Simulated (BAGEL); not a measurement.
# HF/6-31G(d) (density fitting with qzvpp-jkfit, spherical functions) run of [BH2Br2]− (SMILES Br[BH2-]Br)

Aim: the energy change on altering one bond length of [BH2Br2]− at HF/6-31G* (density fitting with qzvpp-jkfit, spherical functions), from 2 runs. 

Program for the calculation: BAGEL 1.2.2.

2 further runs of the same task are left out: 2 set aside as unsound or not needed.

## 1. The system as given

The species is [BH2Br2]− (5 atoms), meant as a singlet with charge -1. SMILES: `Br[BH2-]Br`. Geometry: relaxed at GFN2-xTB.

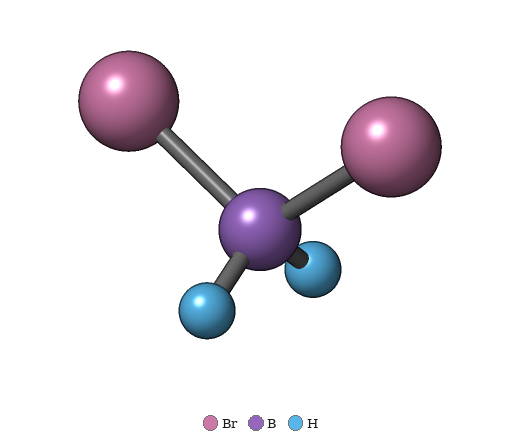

Viewed from a chosen angle; bromine pink, boron purple, hydrogen blue.

## 2. The energy at HF/6-31G(d) (density fitting with qzvpp-jkfit, spherical functions)

calc.json reads:

```json
{ "bagel": [

{
  "title": "molecule",
  "basis": "6-31gs.json",
  "df_basis": "qzvpp-jkfit",
  "angstrom": true,
  "geometry": [
    { "atom": "Br", "xyz": [   -1.618380,   -0.257020,    0.992490 ] },
    { "atom": "B", "xyz": [    0.005190,    0.130490,   -0.145410 ] },
    { "atom": "Br", "xyz": [    1.566920,   -1.016280,    0.427240 ] },
    { "atom": "H", "xyz": [   -0.261480,   -0.139250,   -1.284780 ] },
    { "atom": "H", "xyz": [    0.307750,    1.282070,    0.010460 ] }
  ]
},
{
  "title": "hf",
  "charge": -1
},
{
  "title": "print",
  "file": "orbitals.molden",
  "orbitals": true
}

]}
```

The basis set 6-31G* is read from a file made from the Basis Set Exchange's data (not shown).

Started as:

```sh
$ BAGEL_NUM_THREADS=1 BAGEL calc.json > calc.out
```

Output:

```text
* using 1 threads per process

  ===============================================================
  ===============================================================

  *** Geometry ***

  { "atom" : "Br", "xyz" : [     -3.058295,     -0.485697,      1.875534 ] },
  { "atom" : "B", "xyz" : [      0.009808,      0.246590,     -0.274785 ] },
  { "atom" : "Br", "xyz" : [      2.961050,     -1.920491,      0.807367 ] },
  { "atom" : "H", "xyz" : [     -0.494126,     -0.263144,     -2.427882 ] },
  { "atom" : "H", "xyz" : [      0.581563,      2.422761,      0.019767 ] },

  Number of auxiliary basis functions:      643

  Since a DF basis is specified, we compute 2- and 3-index integrals:
    o Being stored without compression. Storage requirement is 0.035 GB

  Number of basis functions:       82
  Number of electrons      :       77

    * METHOD: MOLECULE                             0.40

  *** RHF ***

  === Nuclear Repulsion ===
   319.3440486071

      * DIIS with orbital gradients will be used.

  === RHF iteration (6-31gs.json) ===
      0      -5170.12270385          0.00674422           0.14
      1      -5170.16371156          0.00314038           0.14
      2      -5170.16794106          0.00078595           0.14
      3      -5170.16848042          0.00013732           0.14
      4      -5170.16850460          0.00003008           0.14
      5      -5170.16850629          0.00000884           0.14
      6      -5170.16850639          0.00000364           0.14
      7      -5170.16850641          0.00000085           0.14
      8      -5170.16850641          0.00000014           0.14
      9      -5170.16850641          0.00000004           0.14
     10      -5170.16850641          0.00000001           0.13
     11      -5170.16850641          0.00000000           0.13
    * SCF iteration converged.

    * Permanent dipole moment:
           (    0.009565,     0.223694,    -0.249687) a.u.

    * METHOD: HF                                   1.90

    * METHOD: PRINT                                0.01

  ===============================================================
```

It took 2.5 s on 1 thread of Arm Neoverse V2, shared host; peak memory 0.17 GiB.

## 3. The distorted shape

Edit calc.json of step 2 so:

```diff
@@ -8,3 +8,3 @@
   "geometry": [
-    { "atom": "Br", "xyz": [   -1.618380,   -0.257020,    0.992490 ] },
+    { "atom": "Br", "xyz": [   -3.566660,   -0.722031,    2.357967 ] },
     { "atom": "B", "xyz": [    0.005190,    0.130490,   -0.145410 ] },
```

The basis set 6-31G* is read from a file made from the Basis Set Exchange's data (not shown).

Started as:

```sh
$ BAGEL_NUM_THREADS=1 BAGEL calc.json > calc.out
```

Output:

```text
* using 1 threads per process

  ===============================================================
  ===============================================================

  *** Geometry ***

  { "atom" : "Br", "xyz" : [     -6.740011,     -1.364441,      4.455912 ] },
  { "atom" : "B", "xyz" : [      0.009808,      0.246590,     -0.274785 ] },
  { "atom" : "Br", "xyz" : [      2.961050,     -1.920491,      0.807367 ] },
  { "atom" : "H", "xyz" : [     -0.494126,     -0.263144,     -2.427882 ] },
  { "atom" : "H", "xyz" : [      0.581563,      2.422761,      0.019767 ] },

  Number of auxiliary basis functions:      643

  Since a DF basis is specified, we compute 2- and 3-index integrals:
    o Being stored without compression. Storage requirement is 0.035 GB

  Number of basis functions:       82
  Number of electrons      :       77

    * METHOD: MOLECULE                             0.37

  *** RHF ***

  === Nuclear Repulsion ===
   210.8022564250

      * DIIS with orbital gradients will be used.

  === RHF iteration (6-31gs.json) ===
      0      -5170.03127741          0.00762666           0.14
      1      -5170.09609009          0.00444460           0.13
      2      -5170.10440065          0.00087007           0.13
      3      -5170.10519961          0.00025483           0.13
      4      -5170.10528826          0.00007116           0.13
      5      -5170.10529878          0.00002717           0.13
      6      -5170.10529994          0.00001098           0.13
      7      -5170.10530011          0.00000289           0.13
      8      -5170.10530012          0.00000055           0.13
      9      -5170.10530012          0.00000019           0.13
     10      -5170.10530012          0.00000006           0.13
     11      -5170.10530012          0.00000003           0.13
     12      -5170.10530012          0.00000001           0.13
    * SCF iteration converged.

    * Permanent dipole moment:
           (   -3.871917,    -0.259626,     1.984514) a.u.

    * METHOD: HF                                   1.97

    * METHOD: PRINT                                0.01

  ===============================================================
```

It took 2.5 s on 1 thread of Arm Neoverse V2, shared host; peak memory 0.17 GiB.

## 4. What came out

Level: HF/6-31G* (density fitting with qzvpp-jkfit, spherical functions).

```
                                                              quantity           value
                                             first shape: total energy  -5170.16851 Eh
                                              first shape: HOMO energy        -5.17 eV
                                              first shape: LUMO energy        10.07 eV
    first shape: HOMO–LUMO gap (to an unbound level, set by the basis)        15.24 eV
                                         distorted shape: total energy  -5170.10530 Eh
                                          distorted shape: HOMO energy        -3.80 eV
                                          distorted shape: LUMO energy         4.10 eV
distorted shape: HOMO–LUMO gap (to an unbound level, set by the basis)         7.89 eV
    energy change with the Br1–B2 bond stretched from 2.020 to 4.444 Å        1.720 eV
```

In words: With the Br1–B2 bond stretched from 2.020 to 4.444 Å the energy rises by 1.72 eV (40 kcal/mol). The first shape isn't relaxed at this level, so the change isn't measured from a minimum.
